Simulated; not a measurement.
# Run report: K₆RuP, single-point calculation

The run: single-point calculation of K₆RuP (P6/mmm, 8 atoms in the cell). Method and program: DFT PBE, scalar-relativistic, plane waves, PAW, spin-polarised.

The structure was made by a generator, so it may or may not be a known phase. Figures and captions count atoms from 1; the log counts them from 0 in places.

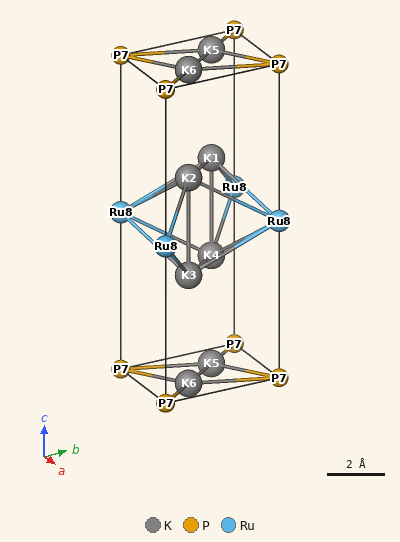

Figure 1. The structure (ball-and-stick view of the cell of the calculation, seen slightly off an axis; atoms are numbered from 1 in the order of the input). An atom can appear more than once, as a periodic image.

**The input**
```yaml
crystal:
  lattice:
    - [5.7322223455, 0.0, 0.0]
    - [-2.8661111727, 4.9642501713, 0.0]
    - [0.0, 0.0, 11.2929761458]
  atoms:
    - { symbol: K, position: [0.3333333333, 0.6666666667, 0.6555869668] }
    - { symbol: K, position: [0.6666666667, 0.3333333333, 0.6555869668] }
    - { symbol: K, position: [0.6666666667, 0.3333333333, 0.3444130332] }
    - { symbol: K, position: [0.3333333333, 0.6666666667, 0.3444130332] }
    - { symbol: K, position: [0.3333333333, 0.6666666667, 0.0] }
    - { symbol: K, position: [0.6666666667, 0.3333333333, 0.0] }
    - { symbol: P, position: [0.0, 0.0, 0.0] }
    - { symbol: Ru, position: [0.0, 0.0, 0.5], spin: 1.0 }
basis:
  ecutwfc: 420
kpoints:
  mp_grid: { grid: [6, 6, 2] }
hamiltonian:
  xc: pbe
scf:
  occupations: { method: gaussian, width: 0.1 }
  lower_state_search: "off"
output:
  forces: true
  stress: true
  eigenvalues: true
  populations: true
magnetization:
  spin_polarized: true
```

Run as:
```bash
dft run input.yaml --threads 1 --pin off --max-ram 2560MiB --backend cpu --events-out ev --progress --plain --runs-dir out
```

**What the program printed**
```
Engine: dft, x86_64-unknown-linux-gnu
Pseudopotentials: kind: paw
Pseudopotential: K, paw, valence charge 9, recommended cutoff 420 eV (normal), K.paw
Pseudopotential: P, paw, valence charge 5, recommended cutoff 420 eV (normal), P.paw
Pseudopotential: Ru, paw, valence charge 16, recommended cutoff 420 eV (normal), Ru.paw
Functional definition: PBE
  parameter kappa = 0.804
  parameter beta = 0.06672455060314922
  exchange = pbe_x(kappa = kappa, mu = beta*pi^2/3)
  correlation = pbe_c(beta = beta)
Crystal: 8 atoms, lattice volume = 321.355 Å³
Basis set: ecut = 420 eV, 6313 PW (Γ), exchange–correlation on 80×80×160 points (8 copies of the dense FFT grid, shifted against one another)
Bands: 46, of which v1, the nominal top of the filled ones, is band 38 counted from 1 (37 counted from 0)
Symmetry: 24 space group operations
Space group: P6/mmm (ITA 191), of the structure as read, at distance tolerance 6.8e-5 Å
Magnetic group: BNS 191.233 (UNI 1463), of the structure as read, at distance tolerance 6.8e-5 Å
k-points: 14 of 72
Non-local potential: K, projectors of the file, l = 0: 3, l = 1: 2, l = 2: 2
Non-local potential: P, projectors of the file, l = 0: 2, l = 1: 2, l = 2: 2
Non-local potential: Ru, projectors of the file, l = 0: 3, l = 1: 2, l = 2: 2, l = 3: 1
PAW form: soft (Blöchl's): semilocal exchange-correlation on the pseudo side does not see the compensation charge
PAW one-centre angular grid: K, 110 points (default); XC on 64 Gauss nodes
PAW one-centre angular grid: P, 110 points (default); XC on 64 Gauss nodes
PAW one-centre angular grid: Ru, 590 points (default); XC on 64 Gauss nodes
Initial density: superposition of atomic densities (chi_scale 0.1, normalization cell, long waves kept (reshape's long-wave potential 0.21 eV rms))
Starting moments: Σ|m| = 1 μB on 1 of 8 sites
Initial wavefunctions: pseudopotential atomic-orbital guess
Functional: x = pbe(κ = 0.804, μ = 0.2195149727645171), c = pbe(β = 0.06672455060314922)
SCF iter   1: F=—  HF=-15867.088285 eV  |F-HF|=—  |Δ(HF+E_count)|=         —  Δρ=8.19e-2 (↑8.19e-2 ↓6.34e-2)  dr2=2.42e2  dr2_m=2.94e-1  M=0.684 μB ∫|m|=0.697 μB  β_m=0.30  ethr=3.10e-3  ⟨swp⟩=11.6  Hψ=5918  notcnv=0
preconditioner: auto → Kerker (q_TF=auto, 2.141 Å⁻¹)  [metal: Δε(μ)=0.001 eV  Ē_g=2.568 eV  σ=0.100 eV  W_gap=0.01  n_scr=48 (ndim 8)  ℏωp=8.5 eV  f_vac=0.000  D(μ)=14.31/eV (n_scr^D=136)]
spin=Collinear: Kerker preconditioning applied to the charge; magnetization (m = ρ↑ − ρ↓) channel mixes plain (no charge-response kernel on spin).
SCF iter   2: F=—  HF=-15861.107752 eV  |F-HF|=—  |Δ(HF+E_count)|=    5.98e0  Δρ=5.17e-2 (↑3.34e-2 ↓5.17e-2)  dr2=5.12e1  dr2_m=2.65e-1  M=0.053 μB ∫|m|=0.145 μB  β_m=0.30  ethr=3.10e-3  ⟨swp⟩=4.5  Hψ=4468  notcnv=0  defer=25
SCF iter   3: F=—  HF=-15856.332212 eV  |F-HF|=—  |Δ(HF+E_count)|=    4.78e0  Δρ=1.63e-2 (↑1.63e-2 ↓1.37e-2)  dr2=6.42e0  dr2_m=1.12e-1  M=1.015 μB ∫|m|=1.106 μB  β_m=1.00  ethr=3.10e-3  ⟨swp⟩=3.0  Hψ=2951  notcnv=0  defer=54
SCF iter   4: F=—  HF=-15856.085902 eV  |F-HF|=—  |Δ(HF+E_count)|=   2.46e-1  Δρ=2.10e-2 (↑5.41e-3 ↓2.10e-2)  dr2=5.37e0  dr2_m=2.73e-1  M=1.899 μB ∫|m|=2.123 μB  β_m=1.00  ethr=3.10e-3  ⟨swp⟩=2.9  Hψ=2368  notcnv=0  defer=54
SCF iter   5: F=—  HF=-15855.877003 eV  |F-HF|=—  |Δ(HF+E_count)|=   2.09e-1  Δρ=9.76e-3 (↑3.68e-3 ↓9.76e-3)  dr2=1.12e0  dr2_m=4.59e-2  M=1.371 μB ∫|m|=1.894 μB  β_m=0.30  ethr=3.10e-3  ⟨swp⟩=2.1  Hψ=1589  notcnv=0  defer=54
SCF iter   6: F=—  HF=-15855.815904 eV  |F-HF|=—  |Δ(HF+E_count)|=   6.11e-2  Δρ=6.15e-3 (↑4.10e-3 ↓6.15e-3)  dr2=3.57e-1  dr2_m=2.91e-2  M=1.623 μB ∫|m|=2.139 μB  β_m=1.00  ethr=1.49e-3  ⟨swp⟩=2.8  Hψ=1861  notcnv=0  defer=61
SCF iter   7: F=—  HF=-15855.829272 eV  |F-HF|=—  |Δ(HF+E_count)|=   1.34e-2  Δρ=4.24e-3 (↑1.90e-3 ↓4.24e-3)  dr2=4.00e-1  dr2_m=5.81e-3  M=1.655 μB ∫|m|=2.263 μB  β_m=1.00  ethr=4.76e-4  ⟨swp⟩=2.1  Hψ=2029  notcnv=0  defer=61
SCF iter   8: F=—  HF=-15855.810367 eV  |F-HF|=—  |Δ(HF+E_count)|=   1.89e-2  Δρ=4.81e-3 (↑2.32e-3 ↓4.81e-3)  dr2=1.84e-1  dr2_m=1.10e-2  M=1.414 μB ∫|m|=2.127 μB  β_m=0.30  ethr=4.76e-4  ⟨swp⟩=2.9  Hψ=1898  notcnv=0  defer=56
SCF iter   9: F=—  HF=-15855.813949 eV  |F-HF|=—  |Δ(HF+E_count)|=   3.58e-3  Δρ=2.11e-3 (↑1.17e-3 ↓2.11e-3)  dr2=7.62e-2  dr2_m=1.95e-3  M=1.449 μB ∫|m|=2.174 μB  β_m=1.00  ethr=2.45e-4  ⟨swp⟩=1.8  Hψ=1293  notcnv=0  defer=56
SCF iter  10: F=—  HF=-15855.806774 eV  |F-HF|=—  |Δ(HF+E_count)|=   7.17e-3  Δρ=1.12e-3 (↑9.37e-4 ↓1.12e-3)  dr2=1.97e-2  dr2_m=6.12e-4  M=1.473 μB ∫|m|=2.217 μB  β_m=1.00  ethr=1.02e-4  ⟨swp⟩=2.1  Hψ=1627  notcnv=0  defer=56
SCF iter  11: F=—  HF=-15855.806729 eV  |F-HF|=—  |Δ(HF+E_count)|=   4.48e-5  Δρ=5.75e-4 (↑4.47e-4 ↓5.75e-4)  dr2=6.18e-3  dr2_m=1.98e-4  M=1.460 μB ∫|m|=2.235 μB  β_m=1.00  ethr=2.63e-5  ⟨swp⟩=2.0  Hψ=1408  notcnv=0  defer=57
SCF iter  12: F=—  HF=-15855.808128 eV  |F-HF|=—  |Δ(HF+E_count)|=   1.40e-3  Δρ=1.16e-3 (↑6.14e-4 ↓1.16e-3)  dr2=4.69e-3  dr2_m=2.91e-4  M=1.453 μB ∫|m|=2.245 μB  β_m=0.30  ethr=8.24e-6  ⟨swp⟩=2.0  Hψ=2384  notcnv=0  defer=57
Mixer restart at iter 12: flushing history
spin-set hold released at iteration 12 (site moments contracting): the magnetisation degrees of freedom join the quasi-Newton model from the next iteration; the mixer history was flushed
SCF iter  13: F=—  HF=-15855.808403 eV  |F-HF|=—  |Δ(HF+E_count)|=   2.74e-4  Δρ=7.85e-4 (↑3.90e-4 ↓7.85e-4)  dr2=2.98e-3  dr2_m=1.78e-4  M=1.458 μB ∫|m|=2.253 μB  β_m=0.60  ethr=6.25e-6  ⟨swp⟩=1.4  Hψ=1368  notcnv=0  defer=58
SCF iter  14: F=—  HF=-15855.809146 eV  |F-HF|=—  |Δ(HF+E_count)|=   7.43e-4  Δρ=4.96e-4 (↑3.26e-4 ↓4.96e-4)  dr2=4.11e-3  dr2_m=4.31e-5  M=1.441 μB ∫|m|=2.249 μB  β_m=0.45  ethr=3.98e-6  ⟨swp⟩=2.0  Hψ=2357  notcnv=0  defer=58
SCF iter  15: F=—  HF=-15855.808915 eV  |F-HF|=—  |Δ(HF+E_count)|=   2.31e-4  Δρ=2.05e-4 (↑8.25e-5 ↓2.05e-4)  dr2=1.09e-3  dr2_m=3.84e-5  M=1.460 μB ∫|m|=2.268 μB  β_m=0.56  ethr=3.98e-6  ⟨swp⟩=2.0  Hψ=1441  notcnv=0  defer=58
SCF iter  16: F=—  HF=-15855.808884 eV  |F-HF|=—  |Δ(HF+E_count)|=   3.08e-5  Δρ=4.25e-5 (↑4.10e-5 ↓4.25e-5)  dr2=2.04e-4  dr2_m=5.55e-7  M=1.454 μB ∫|m|=2.273 μB  β_m=0.67  ethr=1.46e-6  ⟨swp⟩=2.0  Hψ=1457  notcnv=0  defer=58
SCF iter  17: F=—  HF=-15855.808849 eV  |F-HF|=—  |Δ(HF+E_count)|=   3.56e-5  Δρ=4.23e-5 (↑4.23e-5 ↓2.43e-5)  dr2=8.08e-5  dr2_m=1.32e-6  M=1.453 μB ∫|m|=2.278 μB  β_m=0.82  ethr=2.72e-7  ⟨swp⟩=2.1  Hψ=1516  notcnv=0  defer=58
SCF iter  18: F=—  HF=-15855.808941 eV  |F-HF|=—  |Δ(HF+E_count)|=   9.27e-5  Δρ=3.04e-5 (↑2.04e-5 ↓3.04e-5)  dr2=1.27e-5  dr2_m=1.42e-6  M=1.451 μB ∫|m|=2.277 μB  β_m=0.91  ethr=1.08e-7  ⟨swp⟩=1.6  Hψ=1288  notcnv=0  defer=58
SCF iter  19: F=—  HF=-15855.808940 eV  |F-HF|=—  |Δ(HF+E_count)|=   1.26e-6  Δρ=1.11e-5 (↑6.37e-6 ↓1.11e-5)  dr2=3.43e-6  dr2_m=9.42e-8  M=1.451 μB ∫|m|=2.275 μB  β_m=0.95  ethr=1.69e-8  ⟨swp⟩=2.5  Hψ=1544  notcnv=0  defer=58
SCF iter  20: F=—  HF=-15855.808940 eV  |F-HF|=—  |Δ(HF+E_count)|=   3.61e-7  Δρ=4.80e-6 (↑3.62e-6 ↓4.80e-6)  dr2=6.43e-7  dr2_m=7.46e-9  M=1.451 μB ∫|m|=2.274 μB  β_m=0.98  ethr=4.57e-9  ⟨swp⟩=2.1  Hψ=1451  notcnv=0  defer=58
iter 21 did not close the SCF: its close was put off for a magnetic moment that had not settled (scf_convergence_deferred on its scf_iter line)
SCF iter  21: F=-15855.808940 eV  HF=-15855.808940 eV  |F-HF|=1.76e-8  |Δ(HF+E_count)|=   9.67e-8  Δρ=2.85e-6 (↑1.42e-6 ↓2.85e-6)  dr2=4.26e-8  dr2_m=8.88e-9  M=1.451 μB ∫|m|=2.274 μB  β_m=0.99  ethr=1.33e-10  ⟨swp⟩=15.6  Hψ=7329  notcnv=0
SCF iter  22: F=-15855.808940 eV  HF=-15855.808940 eV  |F-HF|=3.32e-9  |Δ(HF+E_count)|=   4.87e-9  Δρ=8.93e-7 (↑2.85e-7 ↓8.93e-7)  dr2=7.29e-9  dr2_m=5.91e-10  M=1.451 μB ∫|m|=2.274 μB  ethr=5.68e-11  ⟨swp⟩=2.0  Hψ=4206  notcnv=0
SCF 1 converged in 22 iterations: F = -15855.808940 eV  dr2 = 7.29e-9
  greatest PAW one-centre occupation: 1.002 electrons in one spin orbital (limit 2), on the Ru atom at site 7 (counted from 0), in its partial waves of l = 0
```

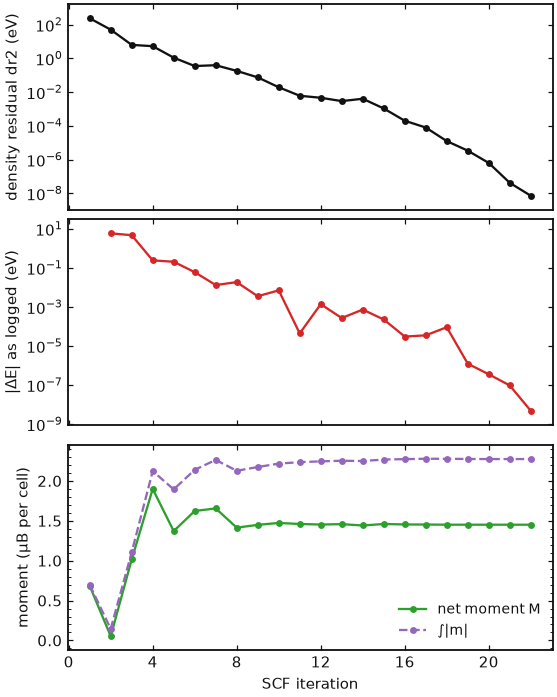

Figure 2. Convergence of the self-consistent field: density residual dr2, size of the energy change and magnetic moment against the SCF iteration. The residual falls almost steadily, with no more than small rises. The net moment goes from 0.7 to 1.5 μB per cell, with excursions between 0.1 and 1.9 on the way.

```
SCF converged after 22 iterations
Magnetization: 1.4513 μB (38.2256 up, 36.7744 down)
Absolute magnetization: 2.2740 μB (∫|ρ↑−ρ↓|, with the PAW one-centre terms)
Spin contamination: 0.2509 ħ² per cell (⟨S²⟩ above its minimum at these occupations)
Per-site moments (μB) at R_I (Å): [(-0.03127390513400125, 1.365168797113525), (-0.03127390513400129, 1.365168797113525), (-0.031273905134001335, 1.365168797113525), (-0.03127390513400104, 1.365168797113525), (-0.001218814466720955, 1.365168797113525), (-0.0012188144667211044, 1.365168797113525), (0.01334787605859621, 1.365168797113525), (1.7762977620984453, 1.5456359165247753)]
Free energy (F): -15855.808940 eV
Harris-Foulkes:  -15855.808940 eV  (|F-HF|=3.32e-9)
Internal energy: -15855.785295 eV  (E = F + TS)
E sigma→0 (E₀):  -15855.797118 eV
Entropy (-TS):   -0.023644 eV (-2.956 meV/atom)
Fermi energy:    4.191784 eV
--- Per-component energies (eV) ---
  E_band       = -1033.283505
  E_kinetic    = 2105.226955
  E_local      = -7140.505120  (includes V_loc(G=0)·N_el)
  E_nonlocal   = 461.278048
  E_hartree    = 2614.016044
  E_xc         = -1055.959381
  E_vxc        = -1279.638424  (∫ρ·V_xc dr)
  E_paw        = -8724.418568  (= ΣΔE_a)
  E_vpaw       = -407.680511  (= ΣTr[D̂ρ^β])
  E_aug_tail   = -0.000194  (compensation charges beyond the density's cutoff)
  E_ewald      = -4115.423079
  E_smearing   = -0.023644  (= −TS)
  E_closure    = 0.000000  (closes the sum)
  Σ components = -15855.808940   (vs F -15855.808940, Δ=0.00e0)
--- Forces (eV/Å), atoms counted from 1 ---
  atom   1  K     -0.00000000    -0.00000000     0.12528544
  atom   2  K      0.00000000     0.00000000     0.12528544
  atom   3  K      0.00000000     0.00000000    -0.12528544
  atom   4  K     -0.00000000    -0.00000000    -0.12528544
  atom   5  K     -0.00000000    -0.00000000     0.00000000
  atom   6  K      0.00000000     0.00000000    -0.00000000
  atom   7  P     -0.00000000     0.00000000     0.00000000
  atom   8  Ru    -0.00000000     0.00000000     0.00000000
  max |Σ_I F_I| component: 2.78e-17 eV/Å
--- Stress (GPa, compression-positive) ---
        0.415519       0.000000      -0.000000
        0.000000       0.415519       0.000000
       -0.000000       0.000000       0.579715
  P = ⅓ Tr σ = 0.4703 GPa (4.703 kbar)
--- Band table (eV; the first three rows and the last of 28) ---
  k-point 0 ↑: bands = ["-67.5300", "-37.7038", "-37.5580", "-37.5580", "-27.9452", "-27.9215", "-27.8123", "-27.7909", "-26.8757", "-26.7430", "-11.6416", "-11.6416", "-11.6051", "-11.6051", "-11.5705", "-11.3973", "-11.3285", "-11.1895", "-11.1499", "-11.1499", "-11.1259", "-11.1259", "-10.5355", "-10.5355", "-10.5056", "-10.3503", "-10.0522", "-10.0522", "-3.8140", "1.6559", "2.8106", "3.0227", "3.1271", "3.1271", "3.3865", "3.3865", "3.7420", "3.7420", "4.6504", "4.8106", "6.2959", "6.2959", "7.1247", "7.3896", "7.4433", "7.4433"]
  k-point 1 ↑: bands = ["-67.5300", "-37.7039", "-37.5580", "-37.5580", "-27.9452", "-27.9216", "-27.8123", "-27.7909", "-26.8757", "-26.7430", "-11.6416", "-11.6416", "-11.6052", "-11.6052", "-11.5761", "-11.4011", "-11.3204", "-11.1844", "-11.1498", "-11.1498", "-11.1259", "-11.1259", "-10.5354", "-10.5354", "-10.5082", "-10.3517", "-10.0522", "-10.0522", "-3.8138", "1.6252", "2.7815", "3.1270", "3.1270", "3.3829", "3.3829", "3.5015", "3.6772", "3.7481", "3.7481", "5.6867", "6.2708", "6.2708", "6.4739", "7.2508", "7.2508", "7.5478"]
  k-point 2 ↑: bands = ["-67.5300", "-37.7038", "-37.5580", "-37.5580", "-27.9374", "-27.9139", "-27.8203", "-27.7987", "-26.8680", "-26.7510", "-11.6547", "-11.6199", "-11.6178", "-11.5838", "-11.5601", "-11.4076", "-11.3204", "-11.1977", "-11.1745", "-11.1492", "-11.1356", "-11.1121", "-10.5512", "-10.5168", "-10.4963", "-10.3594", "-10.0788", "-10.0355", "-3.7730", "1.8382", "2.8194", "3.0874", "3.1228", "3.1651", "3.3957", "3.4079", "3.4550", "3.7811", "4.8973", "4.9485", "5.7819", "6.1968", "6.7196", "7.0056", "7.1389", "7.2433"]
  k-point 13 ↓: bands = ["-66.3979", "-36.4028", "-36.4028", "-36.3744", "-27.8975", "-27.8975", "-27.8747", "-27.8747", "-26.8105", "-26.8105", "-11.7445", "-11.7016", "-11.5138", "-11.5138", "-11.4225", "-11.4225", "-11.3920", "-11.3920", "-11.2716", "-11.2716", "-11.0906", "-11.0693", "-10.6396", "-10.4309", "-10.4309", "-10.3006", "-10.3006", "-9.9635", "-3.6370", "3.0991", "3.3997", "3.3997", "3.6963", "3.8247", "3.8247", "4.0036", "4.0036", "4.8232", "4.8232", "4.8346", "5.4198", "5.9717", "5.9717", "5.9864", "5.9864", "6.9119"]
--- Löwdin populations: 8 sites ---
  site symbol       q [e]    m [muB]
     0      K      8.5484    -0.0841
     1      K      8.5484    -0.0841
     2      K      8.5484    -0.0841
     3      K      8.5484    -0.0841
     4      K      8.3997    -0.0011
     5      K      8.3997    -0.0011
     6      P      6.3508     0.0124
     7     Ru     16.9964     1.8813
  spilling = 0.008796 (of n_electrons = 75.000000)
```

**File populations.tsv**
```
# site	symbol	l	j	q_up	q_dn
# orbitals = lowdin
# n_electrons = 75.000000
# spilling = 0.008796
0	K	0_3S	-	0.989644	0.989956
0	K	0_4S	-	0.250046	0.333142
0	K	1_3P	-	2.992465	2.993190
1	K	0_3S	-	0.989644	0.989956
1	K	0_4S	-	0.250046	0.333142
1	K	1_3P	-	2.992465	2.993190
2	K	0_3S	-	0.989644	0.989956
2	K	0_4S	-	0.250046	0.333142
2	K	1_3P	-	2.992465	2.993190
3	K	0_3S	-	0.989644	0.989956
3	K	0_4S	-	0.250046	0.333142
3	K	1_3P	-	2.992465	2.993190
4	K	0_3S	-	0.989910	0.989997
4	K	0_4S	-	0.215984	0.216733
4	K	1_3P	-	2.993392	2.993638
5	K	0_3S	-	0.989910	0.989997
5	K	0_4S	-	0.215984	0.216733
5	K	1_3P	-	2.993392	2.993638
6	P	0_3S	-	0.917062	0.916527
6	P	1_3P	-	2.264517	2.252695
7	Ru	0_4S	-	0.993439	0.994030
7	Ru	0_5S	-	0.647701	0.595388
7	Ru	1_4P	-	2.998065	2.998510
7	Ru	2_4D	-	4.799632	2.969617
```

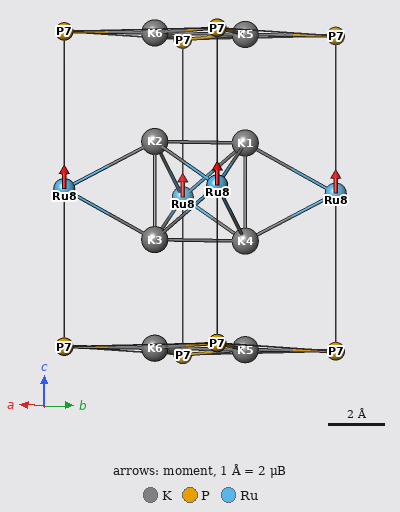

Figure 3. Magnetic moments of the sites as red arrows (ball-and-stick view of the cell of the calculation, seen at an oblique angle; atoms are numbered from 1 in the order of the input); small moments hardly show. The run is collinear, so the axis drawn is arbitrary. Site moments: Ru8 (1.78 μB). They are counted near the atoms and needn't add up to the moment of the cell.

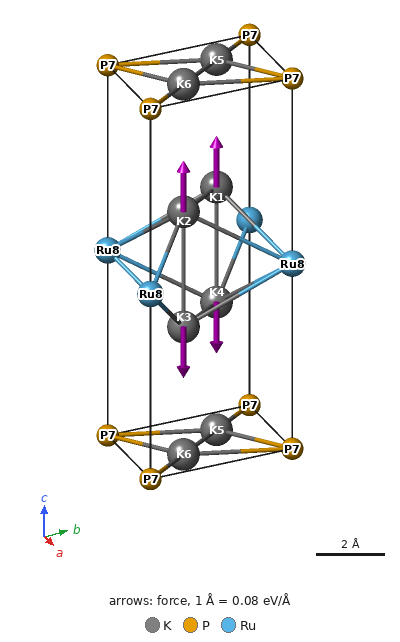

Figure 4. Forces on the atoms as pink arrows (ball-and-stick view of the cell of the calculation, seen slightly off an axis; atoms are numbered from 1 in the order of the input). The largest act on K1, K2, K3, K4 (0.13 eV/Å). The geometry is not a stationary point of this energy.

**Key numbers**

- outcome: converged
- space group (tolerance 0.01 Å): P6/mmm (191)
- electrons treated: 75
- free energy: −15855.8089 eV
- Fermi energy: 4.192 eV
- gap on the k-point mesh: none (metallic)
- net moment of the cell: 1.45 μB
- integrated absolute moment: 2.27 μB
- pressure: 0.47 GPa
- largest force (length of the vector): 0.125 eV/Å
- hardware: 1 thread of Intel Xeon @ 2.70GHz, 189 GiB of memory available, shared host
- wall time: 43 s
- peak memory: 0.8 GiB
